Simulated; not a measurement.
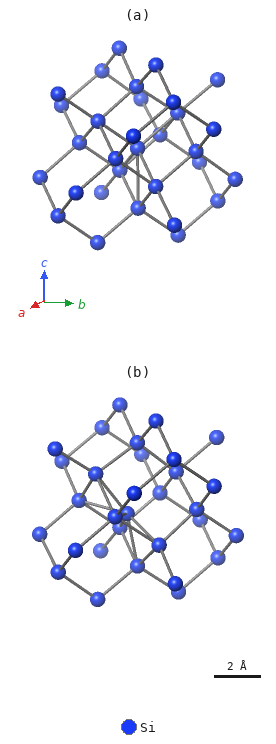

The structure of a defect cell of composition Si217 (cell charge −1) before (top) and after (bottom) a relaxation, at one scale.

The picture is a ball-and-stick view of the atoms within 5.0 Å of the atom that moves most (axes of the cell of the calculation (origin shifted)), seen slightly off an axis.

The calculation used DFT, PBEsol, PAW, plane waves. Set-up: plane-wave cutoff 420 eV; k-point mesh 1 × 1 × 1; mesh shifted by (0.25, 0.25, 0.25); collinear spin; atoms relaxed in a fixed cell; force threshold 0.03 eV/Å; at most 80 steps.

Q: What changed between the two?

A: The largest move is that of a Si atom, 0.61 Å along [1 −1 −1]. The cell stays as it was. Some distances before and after: Si–Si 2.399 → 2.897 Å, Si–Si 2.741 → 3.201 Å, Si–Si 2.745 → 3.164 Å, Si–Si 2.714 → 2.410 Å. Bond angles that change, for instance: Si–Si–Si 125.8° → 153.5°, Si–Si–Si 179.0° → 161.1°, Si–Si–Si 179.1° → 161.8°. Over 9 geometry steps the energy falls by 2.273 eV per cell of the calculation. Largest force component: 1.2 eV/Å at the start, 0.013 eV/Å at the end. The program noted that the starting moments weren't kept.

Limits of the set-up: the cell is charged, on a uniform background, and energies carry no finite-size correction.

Cost: the PBEsol relaxation behind this (217 atoms in its input) took 40 s (wall time) on one NVIDIA GB200 GPU, with 8 threads of Arm Neoverse V2. Command: `dft run in.yaml --threads 8 --pin off --max-ram 118750MiB --runs-dir r --events-out ev --progress --plain --backend cuda --devices 0, --max-vram 170GiB`. The host was shared with other jobs. The program was a development build.
